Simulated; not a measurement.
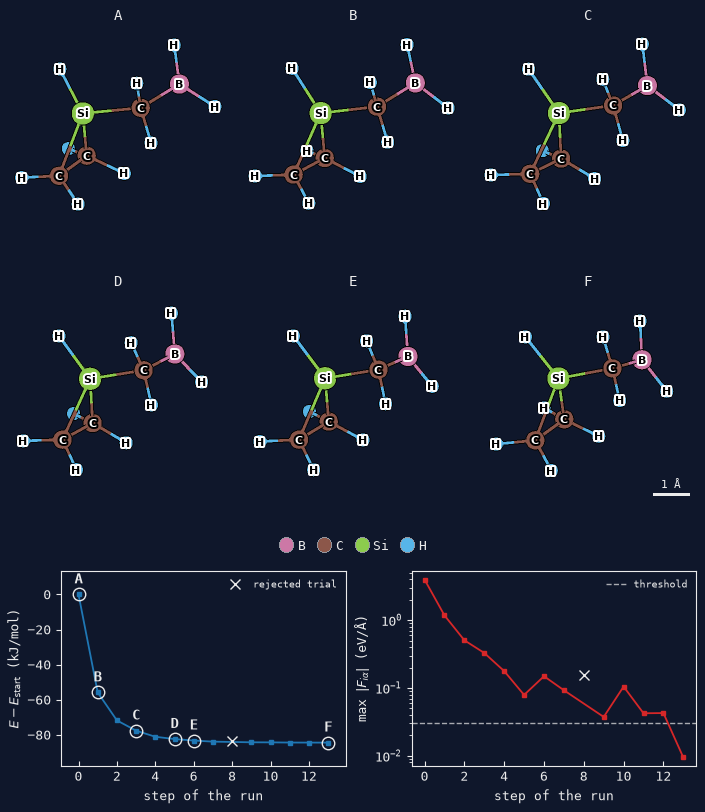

Frames of a relaxation of C₃H₉BSi (coarse preliminary run), marked on the history of the run. The picture is a ball-and-stick view, seen from a free direction.

The start comes from a force field.

The calculation used an electronic-structure code, RKS PBE-D4/def2-SVP.

Input
```yaml
crystal:
  periodic: [false, false, false]
  atoms:
    - {symbol: B, position_ang: [-0.586400, 0.344500, 2.122700]}
    - {symbol: C, position_ang: [-0.623300, 1.138900, 0.712800]}
    - {symbol: Si, position_ang: [0.734700, 0.480800, -0.363900]}
    - {symbol: C, position_ang: [0.470500, -1.309100, -0.810000]}
    - {symbol: C, position_ang: [0.231600, -0.395400, -1.959300]}
    - {symbol: H, position_ang: [-1.585800, -0.214000, 2.438200]}
    - {symbol: H, position_ang: [0.327500, 0.454200, 2.833900]}
    - {symbol: H, position_ang: [-1.550000, 1.004400, 0.188900]}
    - {symbol: H, position_ang: [-0.460400, 2.243900, 0.925800]}
    - {symbol: H, position_ang: [2.164400, 0.528500, 0.136100]}
    - {symbol: H, position_ang: [1.280900, -1.971900, -0.866000]}
    - {symbol: H, position_ang: [-0.539400, -1.709500, -0.386500]}
    - {symbol: H, position_ang: [-0.874900, -0.175800, -2.247000]}
    - {symbol: H, position_ang: [0.997600, -0.448700, -2.697000]}
basis:
  gaussian: {orbitals: def2-SVP}
hamiltonian: {xc: pbe, dispersion: d4}
relax: {f_tol: 0.03, max_steps: 200}
```

Launched with:
```bash
dft run in.yaml --threads 4 --pin off --events-out ev --progress --plain --max-ram 10444MiB
```

Question: Describe the path.

Answer: Over 12 accepted moves (13 points after the start) the energy falls by 84.4 kJ/mol. Largest force component: 3.9 eV/Å at the start, 0.0095 eV/Å at the end. The line search rejected the trial step at point 8 of the run, counted from 0. The largest move after the best rigid fit is that of H6, 0.79 Å. Largest moves by element: H 0.79 Å, B 0.34 Å, C 0.30 Å, Si 0.16 Å. Among the contacts that change: B1–Si3 2.819 → 2.396 Å, B1–C2 1.619 → 1.547 Å, C4–H12 1.166 → 1.101 Å, C5–H13 1.164 → 1.103 Å. Among the angles between lasting bonds that change: B1–C2–Si3 108.4° → 87.2°, C4–Si3–H10 104.1° → 114.7°, B1–C2–H9 108.1° → 117.8°. Among other motions, torsion angles change about C2–Si3 by about 25°, B1–C2 by about 20°. From step 0 to 1: H10 moves most (0.19 Å), energy −55.8 kJ/mol. From step 1 to 3: H8 moves most (0.16 Å), energy −21.8 kJ/mol. From step 3 to 5: H6 moves most (0.29 Å), energy −4.78 kJ/mol. From step 5 to 6: H6 moves most (0.18 Å), energy −0.85 kJ/mol. From step 6 to 13: H7 moves most (0.18 Å), energy −1.18 kJ/mol.

| step | E − E(0), kJ/mol | largest force component, eV/Å | note |
| --- | --- | --- | --- |
| 0 | 0.00 | 3.9479 |  |
| 1 | -55.83 | 1.1725 |  |
| 2 | -71.75 | 0.5043 |  |
| 3 | -77.60 | 0.3282 |  |
| 4 | -81.07 | 0.1774 |  |
| 5 | -82.38 | 0.0791 |  |
| 6 | -83.23 | 0.1492 |  |
| 7 | -83.85 | 0.0926 |  |
| 8 | -83.66 | 0.1537 | rejected |
| 9 | -84.23 | 0.0375 |  |
| 10 | -84.27 | 0.1049 |  |
| 11 | -84.37 | 0.0424 |  |
| 12 | -84.39 | 0.0427 |  |
| 13 | -84.41 | 0.0095 |  |

Cost: a run of the calculation behind this (14 atoms in its input) took 29 s of wall time on 4 threads of virtual AMD Turin. The host was shared, so the time is rough. The program was a development build.
